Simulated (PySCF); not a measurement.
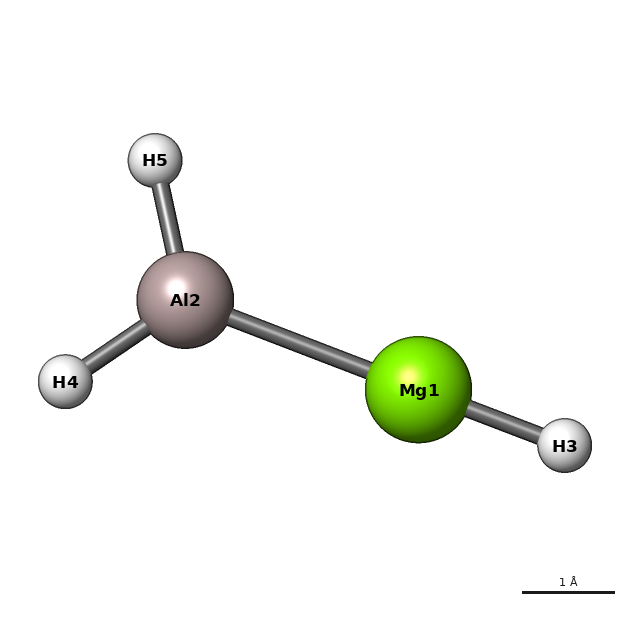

The view is orthographic, and the bar gives the scale. The geometry was computed by an optimisation with PBE0-D4/def2-TZVP. No frequency run is at hand to confirm it as a minimum.

Write Cartesian coordinates in Å in the frame of the picture: x to the right, y up, z towards the viewer, origin at the mean of the atomic positions.

```xyz
5
AlH3Mg
Mg   1.54  -0.59   0.13
Al  -1.01   0.39  -0.08
H    3.13  -1.20   0.26
H   -2.32  -0.51   0.14
H   -1.34   1.91  -0.45
```

Run time: the PBE0-D4/def2-TZVP run behind this (5 atoms in its input) needed 31 s of wall time on 2 threads of Arm Neoverse V2. The host was shared with other jobs.
